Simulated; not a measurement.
# Geometry relaxation, with input and output: AcClO (part 1 of 2)

System: AcClO (P4/nmm, 6 atoms in the cell).
Method: DFT PBE, scalar-relativistic, plane waves, PAW, no spin polarisation.

It belongs to a series of runs on one base structure; here: volume 22.673 Å³/atom. Figures and captions count atoms from 1; the log counts them from 0 in places.

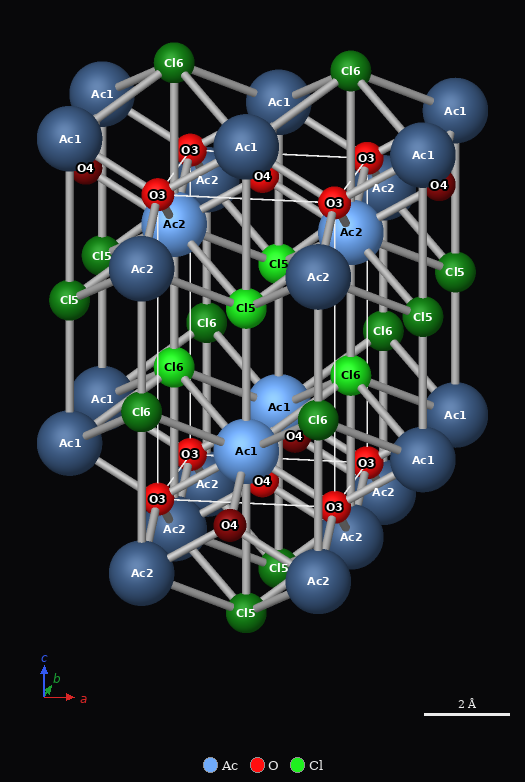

Fig. 1: The starting structure (ball-and-stick view of the cell of the calculation, seen slightly off an axis; neighbours outside the cell are drawn fainter; atoms are numbered from 1 in the order of the input). An atom can appear more than once, as a periodic image.

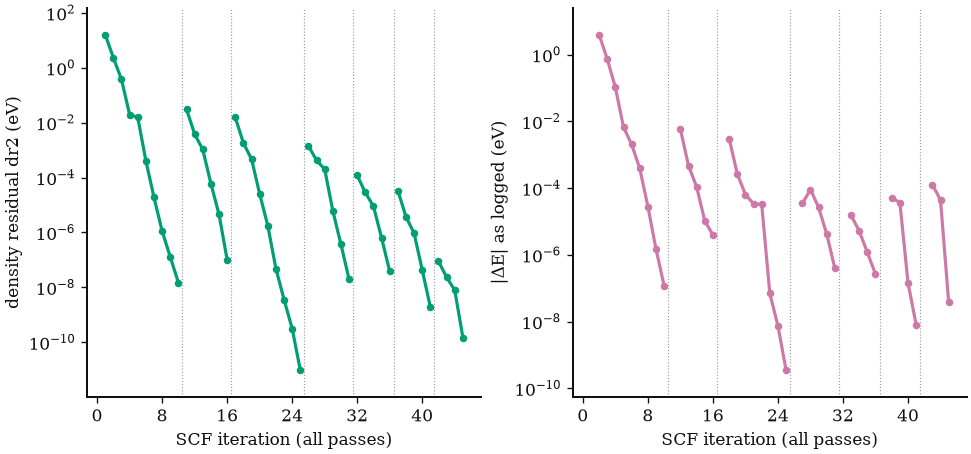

Fig. 2: Convergence of the self-consistent field: density residual dr2 and size of the energy change against the SCF iteration. The dotted lines part the SCF passes of the relaxation: geometry steps, rejected trials and re-solves on a re-selected basis. The 7 passes take 4 to 10 iterations each, 45 in all.

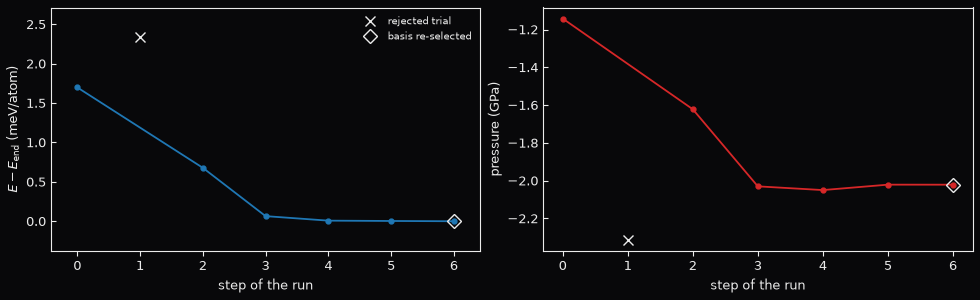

Fig. 3: Progress of the relaxation, step by step (the first geometry is step 0 here and step 1 in the log).

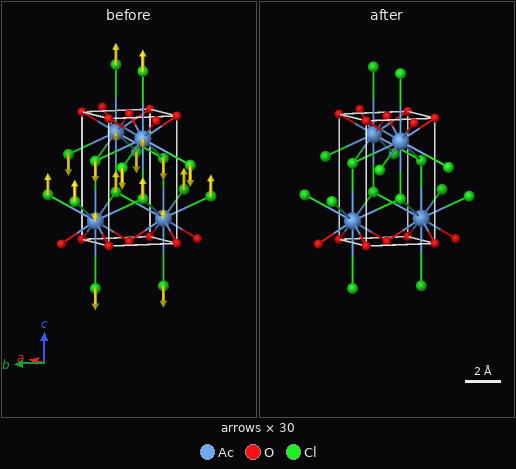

Fig. 4: Before (left) and after (right) the relaxation, at one scale (ball-and-stick view of the cell of the calculation, with bonded neighbours outside it, seen at an oblique angle). The yellow arrows give the displacements (without the part carried along by the change of the cell), magnified 30 times. The largest moves relative to the cell, 0.043 Å, are those of Cl5 and Cl6. By element the largest moves are Cl 0.043 Å, Ac 0.019 Å. O stays in place. The drawn cell changes at constant volume: a = b 4.267 → 4.305 Å (+0.9 %), c 7.472 → 7.340 Å (−1.8 %). Distances before and after: Ac1–Cl5 3.509 → 3.386 Å, Ac1–Cl6 3.334 → 3.358 Å, Ac1–O3 2.484 → 2.499 Å. The space group stays P4/nmm (No. 129). Over 5 geometry steps the energy falls by 1.7 meV per atom. The largest force component goes from 0.18 to 0.00058 eV/Å. Pressure: −1.14 GPa at the start and −2.02 GPa at the end. The line search rejected the trial step at point 1 (counted from 0) and went back. A last SCF at the same geometry on a re-selected plane-wave basis shifts the energy by next to nothing (0.0 meV per atom). (Atoms are counted from 1 in the order of the input.)

The input that produced these results follows, with the program's output.

The input
```yaml
crystal:
  lattice:
    - [4.2669668575, 0.0, 0.0]
    - [0.0, 4.2669668575, 0.0]
    - [0.0, 0.0, 7.4717042079]
  atoms:
    - { symbol: Ac, position: [0.5, 0.0, 0.1702946291] }
    - { symbol: Ac, position: [0.0, 0.5, 0.8297053709] }
    - { symbol: O, position: [0.0, 0.0, 0.0] }
    - { symbol: O, position: [0.5, 0.5, 0.0] }
    - { symbol: Cl, position: [0.5, 0.0, 0.6399293975] }
    - { symbol: Cl, position: [0.0, 0.5, 0.3600706025] }
basis:
  ecutwfc: 600
  ecutrho_ratio: 5
kpoints:
  mp_grid: { grid: [4, 4, 4] }
hamiltonian:
  xc: pbe
scf:
  occupations: { method: gaussian, width: 0.05 }
output:
  forces: true
  stress: true
  eigenvalues: true
relax:
  f_tol: 0.01
  max_steps: 40
  cell: { stress_tol: 0.1, fix: [volume] }
```

Launch command:
```bash
dft run input.yaml --threads 4 --pin off --max-ram 8192MiB --backend cpu --events-out ev --progress --plain --runs-dir out
```

Log
```
Engine: dft, x86_64-unknown-linux-gnu
Pseudopotentials: kind: paw
Pseudopotential: Ac, paw, valence charge 21, recommended cutoff 590 eV (normal), Ac.paw
Pseudopotential: O, paw, valence charge 6, recommended cutoff 420 eV (normal), O.paw
Pseudopotential: Cl, paw, valence charge 7, recommended cutoff 420 eV (normal), Cl.paw
Functional definition: PBE
  parameter kappa = 0.804
  parameter beta = 0.06672455060314922
  exchange = pbe_x(kappa = kappa, mu = beta*pi^2/3)
  correlation = pbe_c(beta = beta)
Crystal: 6 atoms, lattice volume = 136.037 Å³
Basis set: ecut = 600 eV, 4501 PW (Γ), exchange–correlation on 80×80×144 points (8 copies of the dense FFT grid, shifted against one another)
Bands: 41, of which v1, the nominal top of the filled ones, is band 34 counted from 1 (33 counted from 0)
Symmetry: 16 space group operations
Space group: P4/nmm (ITA 129), of the structure as read, at distance tolerance 5.1e-5 Å
k-points: 18 of 64
Non-local potential: Ac, projectors of the file, l = 0: 3, l = 1: 3, l = 2: 3, l = 3: 3
Non-local potential: O, projectors of the file, l = 0: 2, l = 1: 2, l = 2: 1
Non-local potential: Cl, projectors of the file, l = 0: 2, l = 1: 2, l = 2: 2
PAW form: soft (Blöchl's): semilocal exchange-correlation on the pseudo side does not see the compensation charge
PAW one-centre angular grid: Ac, 590 points (default); XC on 64 Gauss nodes
PAW one-centre angular grid: O, 110 points (default); XC on 64 Gauss nodes
PAW one-centre angular grid: Cl, 110 points (default); XC on 64 Gauss nodes
Initial density: superposition of atomic densities (chi_scale 0.1, normalization cell, long waves kept (reshape's long-wave potential 0.07 eV rms))
Initial wavefunctions: pseudopotential atomic-orbital guess
Functional: x = pbe(κ = 0.804, μ = 0.2195149727645171), c = pbe(β = 0.06672455060314922)
SCF iter   1: F=—  HF=-35381.772528 eV  |F-HF|=—  |Δ(HF+E_count)|=         —  Δρ=6.46e-2  dr2=1.61e1  ethr=3.10e-3  ⟨swp⟩=18.2  Hψ=5129  notcnv=0
preconditioner: auto → Resta (q_TF=auto, 2.431 Å⁻¹)  ε∞=4.1  [insulator: Δε(μ)=2.463 eV  Ē_g=11.972 eV  σ=0.050 eV  W_gap=1.00  n_scr=36 (ndim 8)  ℏωp=21.1 eV  f_vac=0.004  D(μ)=0.00/eV (n_scr^D=0)  ε∞_Penn≈4.1]
SCF iter   2: F=—  HF=-35377.790975 eV  |F-HF|=—  |Δ(HF+E_count)|=    3.98e0  Δρ=2.49e-2  dr2=2.31e0  ethr=3.10e-3  ⟨swp⟩=6.6  Hψ=1830  notcnv=0  defer=49
SCF iter   3: F=—  HF=-35377.052197 eV  |F-HF|=—  |Δ(HF+E_count)|=   7.39e-1  Δρ=1.10e-2  dr2=3.75e-1  ethr=3.10e-3  ⟨swp⟩=5.3  Hψ=1478  notcnv=0  defer=49
SCF iter   4: F=—  HF=-35376.948357 eV  |F-HF|=—  |Δ(HF+E_count)|=   1.04e-1  Δρ=3.78e-3  dr2=1.97e-2  ethr=5.52e-4  ⟨swp⟩=5.7  Hψ=1383  notcnv=0  defer=49
SCF iter   5: F=—  HF=-35376.955106 eV  |F-HF|=—  |Δ(HF+E_count)|=   6.75e-3  Δρ=3.62e-3  dr2=1.57e-2  ethr=2.89e-5  ⟨swp⟩=3.2  Hψ=1314  notcnv=0  defer=50
SCF iter   6: F=—  HF=-35376.953076 eV  |F-HF|=—  |Δ(HF+E_count)|=   2.03e-3  Δρ=5.88e-4  dr2=4.08e-4  ethr=2.30e-5  ⟨swp⟩=2.4  Hψ=1216  notcnv=0  defer=48
SCF iter   7: F=—  HF=-35376.953463 eV  |F-HF|=—  |Δ(HF+E_count)|=   3.87e-4  Δρ=1.21e-4  dr2=1.89e-5  ethr=6.00e-7  ⟨swp⟩=2.0  Hψ=1093  notcnv=0  defer=48
SCF iter   8: F=—  HF=-35376.953491 eV  |F-HF|=—  |Δ(HF+E_count)|=   2.80e-5  Δρ=2.89e-5  dr2=1.12e-6  ethr=2.78e-8  ⟨swp⟩=2.0  Hψ=1041  notcnv=0  defer=48
SCF iter   9: F=—  HF=-35376.953492 eV  |F-HF|=—  |Δ(HF+E_count)|=   1.48e-6  Δρ=8.71e-6  dr2=1.28e-7  ethr=1.65e-9  ⟨swp⟩=2.0  Hψ=1273  notcnv=0  defer=48
SCF iter  10: F=-35376.953492 eV  HF=-35376.953492 eV  |F-HF|=4.48e-9  |Δ(HF+E_count)|=   1.17e-7  Δρ=2.28e-6  dr2=1.49e-8  ethr=1.47e-10  ⟨swp⟩=20.4  Hψ=5053  notcnv=0
SCF 1 converged in 10 iterations: F = -35376.953492 eV  dr2 = 1.49e-8
  greatest PAW one-centre occupation: 0.994 electrons in one spin orbital (limit 2), on the Ac atom at site 1 (counted from 0), in its partial waves of l = 2
relax step   1: F+E_penalty+E_count = -35376.95349218 eV  Δ(F+E_penalty+E_count) = +0.000e0 eV  max|allowed force component| = 1.812e-1 eV/Å  Δτ_max = 0.0000 Å  P = -1.142 GPa  Ω = 136.037 Å³  fix = [volume]  reactions: volume -1.142 GPa  (10 SCF iters, dr2 threshold 1.00e-7 eV, accepted)
Basis set: ecut = 600 eV, 4509 PW (Γ), exchange–correlation on 80×80×144 points (8 copies of the dense FFT grid, shifted against one another)
Initial density: handed on by an earlier stage of this run
Initial wavefunctions: those handed on with the density
iter 1 solved again at ethr=4.64e-5 eV; its pass at ethr=3.10e-3 eV (dr2=3.15e-2 eV) is discarded
SCF iter   1: F=—  HF=-35376.956031 eV  |F-HF|=—  |Δ(HF+E_count)|=         —  Δρ=4.53e-3  dr2=3.13e-2  ethr=4.64e-5  ⟨swp⟩=2.4  Hψ=4531  notcnv=0
preconditioner: auto → Resta (q_TF=auto, 2.431 Å⁻¹)  ε∞=3.6  [insulator: Δε(μ)=4.250 eV  Ē_g=12.981 eV  σ=0.050 eV  W_gap=1.00  n_scr=36 (ndim 8)  ℏωp=21.1 eV  f_vac=0.029  D(μ)=0.00/eV (n_scr^D=0)  ε∞_Penn≈3.6]
SCF iter   2: F=—  HF=-35376.950211 eV  |F-HF|=—  |Δ(HF+E_count)|=   5.82e-3  Δρ=2.11e-3  dr2=3.80e-3  ethr=4.61e-5  ⟨swp⟩=2.8  Hψ=1221  notcnv=0
SCF iter   3: F=—  HF=-35376.949745 eV  |F-HF|=—  |Δ(HF+E_count)|=   4.66e-4  Δρ=1.06e-3  dr2=1.05e-3  ethr=5.58e-6  ⟨swp⟩=2.1  Hψ=1125  notcnv=0
SCF iter   4: F=—  HF=-35376.949637 eV  |F-HF|=—  |Δ(HF+E_count)|=   1.08e-4  Δρ=2.67e-4  dr2=5.98e-5  ethr=1.54e-6  ⟨swp⟩=2.4  Hψ=1042  notcnv=0
SCF iter   5: F=—  HF=-35376.949647 eV  |F-HF|=—  |Δ(HF+E_count)|=   1.04e-5  Δρ=5.46e-5  dr2=4.53e-6  ethr=8.79e-8  ⟨swp⟩=2.9  Hψ=1493  notcnv=0
SCF iter   6: F=-35376.949651 eV  HF=-35376.949651 eV  |F-HF|=1.38e-7  |Δ(HF+E_count)|=   3.94e-6  Δρ=7.96e-6  dr2=1.01e-7  ethr=8.82e-10  ⟨swp⟩=11.2  Hψ=4148  notcnv=0
SCF 2 converged in 6 iterations: F = -35376.949651 eV  dr2 = 1.01e-7
relax step   2: F+E_penalty+E_count = -35376.94965149 eV  Δ(F+E_penalty+E_count) = +3.841e-3 eV  max|allowed force component| = 4.040e-1 eV/Å  Δτ_max = 0.0383 Å  P = -2.312 GPa  Ω = 136.037 Å³  energy of the carried Pulay correction = +7.355e-18 eV  fix = [volume]  (6 SCF iters, dr2 threshold 6.00e-7 eV, rejected (line search))
iter 1 solved again at ethr=1.92e-5 eV; its pass at ethr=3.10e-3 eV (dr2=1.31e-2 eV) is discarded
SCF iter   1: F=—  HF=-35376.962968 eV  |F-HF|=—  |Δ(HF+E_count)|=         —  Δρ=3.06e-3  dr2=1.55e-2  ethr=1.92e-5  ⟨swp⟩=2.9  Hψ=4144  notcnv=0
preconditioner: auto → Resta (q_TF=auto, 2.431 Å⁻¹)  ε∞=3.6  [insulator: Δε(μ)=4.633 eV  Ē_g=13.064 eV  σ=0.050 eV  W_gap=1.00  n_scr=36 (ndim 8)  ℏωp=21.1 eV  f_vac=0.035  D(μ)=0.00/eV (n_scr^D=0)  ε∞_Penn≈3.6]
SCF iter   2: F=—  HF=-35376.959943 eV  |F-HF|=—  |Δ(HF+E_count)|=   3.03e-3  Δρ=1.43e-3  dr2=1.81e-3  ethr=1.92e-5  ⟨swp⟩=2.3  Hψ=1218  notcnv=0
SCF iter   3: F=—  HF=-35376.959680 eV  |F-HF|=—  |Δ(HF+E_count)|=   2.63e-4  Δρ=7.05e-4  dr2=4.68e-4  ethr=2.67e-6  ⟨swp⟩=2.0  Hψ=1121  notcnv=0
SCF iter   4: F=—  HF=-35376.959616 eV  |F-HF|=—  |Δ(HF+E_count)|=   6.39e-5  Δρ=1.86e-4  dr2=2.53e-5  ethr=6.89e-7  ⟨swp⟩=2.2  Hψ=1056  notcnv=0
SCF iter   5: F=—  HF=-35376.959583 eV  |F-HF|=—  |Δ(HF+E_count)|=   3.39e-5  Δρ=3.23e-5  dr2=1.76e-6  ethr=3.72e-8  ⟨swp⟩=3.0  Hψ=1535  notcnv=0
SCF iter   6: F=—  HF=-35376.959615 eV  |F-HF|=—  |Δ(HF+E_count)|=   3.26e-5  Δρ=4.99e-6  dr2=4.75e-8  ethr=2.59e-9  ⟨swp⟩=2.0  Hψ=1083  notcnv=0
SCF iter   7: F=—  HF=-35376.959615 eV  |F-HF|=—  |Δ(HF+E_count)|=   7.00e-8  Δρ=1.66e-6  dr2=3.57e-9  ethr=6.98e-11  ⟨swp⟩=2.0  Hψ=1070  notcnv=0
SCF iter   8: F=—  HF=-35376.959615 eV  |F-HF|=—  |Δ(HF+E_count)|=   7.41e-9  Δρ=4.28e-7  dr2=3.11e-10  ethr=5.26e-12  ⟨swp⟩=2.0  Hψ=1098  notcnv=0
SCF iter   9: F=-35376.959615 eV  HF=-35376.959615 eV  |F-HF|=1.46e-11  |Δ(HF+E_count)|=  3.49e-10  Δρ=9.08e-8  dr2=9.58e-12  ethr=1.00e-12  ⟨swp⟩=8.9  Hψ=3656  notcnv=0
SCF 3 converged in 9 iterations: F = -35376.959615 eV  dr2 = 9.58e-12
relax step   3: F+E_penalty+E_count = -35376.95961527 eV  Δ(F+E_penalty+E_count) = -6.123e-3 eV  max|allowed force component| = 3.106e-2 eV/Å  Δτ_max = 0.0187 Å  P = -1.622 GPa  Ω = 136.037 Å³  energy of the carried Pulay correction = +4.903e-18 eV  fix = [volume]  reactions: volume -1.622 GPa  (9 SCF iters, accepted)
Basis set: ecut = 600 eV, 4533 PW (Γ), exchange–correlation on 80×80×144 points (8 copies of the dense FFT grid, shifted against one another)
iter 1 solved again at ethr=1.85e-6 eV; its pass at ethr=3.10e-3 eV (dr2=1.26e-3 eV) is discarded
SCF iter   1: F=—  HF=-35376.963261 eV  |F-HF|=—  |Δ(HF+E_count)|=         —  Δρ=1.30e-3  dr2=1.43e-3  ethr=1.85e-6  ⟨swp⟩=3.2  Hψ=5035  notcnv=0
preconditioner: auto → Resta (q_TF=auto, 2.431 Å⁻¹)  ε∞=3.6  [insulator: Δε(μ)=4.561 eV  Ē_g=13.029 eV  σ=0.050 eV  W_gap=1.00  n_scr=36 (ndim 8)  ℏωp=21.1 eV  f_vac=0.030  D(μ)=0.00/eV (n_scr^D=0)  ε∞_Penn≈3.6]
SCF iter   2: F=—  HF=-35376.963226 eV  |F-HF|=—  |Δ(HF+E_count)|=   3.47e-5  Δρ=6.77e-4  dr2=4.20e-4  ethr=1.85e-6  ⟨swp⟩=2.6  Hψ=1051  notcnv=0
SCF iter   3: F=—  HF=-35376.963316 eV  |F-HF|=—  |Δ(HF+E_count)|=   9.02e-5  Δρ=4.25e-4  dr2=2.02e-4  ethr=6.17e-7  ⟨swp⟩=2.1  Hψ=1122  notcnv=0
SCF iter   4: F=—  HF=-35376.963290 eV  |F-HF|=—  |Δ(HF+E_count)|=   2.64e-5  Δρ=7.11e-5  dr2=6.08e-6  ethr=2.97e-7  ⟨swp⟩=2.0  Hψ=1134  notcnv=0
SCF iter   5: F=—  HF=-35376.963294 eV  |F-HF|=—  |Δ(HF+E_count)|=   4.21e-6  Δρ=1.67e-5  dr2=3.69e-7  ethr=8.95e-9  ⟨swp⟩=2.0  Hψ=1093  notcnv=0
SCF iter   6: F=-35376.963295 eV  HF=-35376.963295 eV  |F-HF|=3.07e-8  |Δ(HF+E_count)|=   3.95e-7  Δρ=3.73e-6  dr2=1.94e-8  ethr=4.64e-10  ⟨swp⟩=9.1  Hψ=3910  notcnv=0
SCF 4 converged in 6 iterations: F = -35376.963295 eV  dr2 = 1.94e-8
relax step   4: F+E_penalty+E_count = -35376.96329460 eV  Δ(F+E_penalty+E_count) = -3.679e-3 eV  max|allowed force component| = 3.383e-2 eV/Å  Δτ_max = 0.0262 Å  P = -2.030 GPa  Ω = 136.037 Å³  energy of the carried Pulay correction = +4.903e-18 eV  fix = [volume]  reactions: volume -2.030 GPa  (6 SCF iters, dr2 threshold 3.15e-7 eV, accepted)
Basis set: ecut = 600 eV, 4525 PW (Γ), exchange–correlation on 80×80×144 points (8 copies of the dense FFT grid, shifted against one another)
iter 1 solved again at ethr=1.82e-7 eV; its pass at ethr=3.10e-3 eV (dr2=1.24e-4 eV) is discarded
```

Run time: a run of the PBE fixed-volume relaxation behind this (6 atoms in its input) took 23 s (wall time) on 4 threads of Intel Xeon Platinum 8375C (Ice Lake), with a peak memory of 0.93 GiB. The host was shared, so the time is rough. The program was a development build.
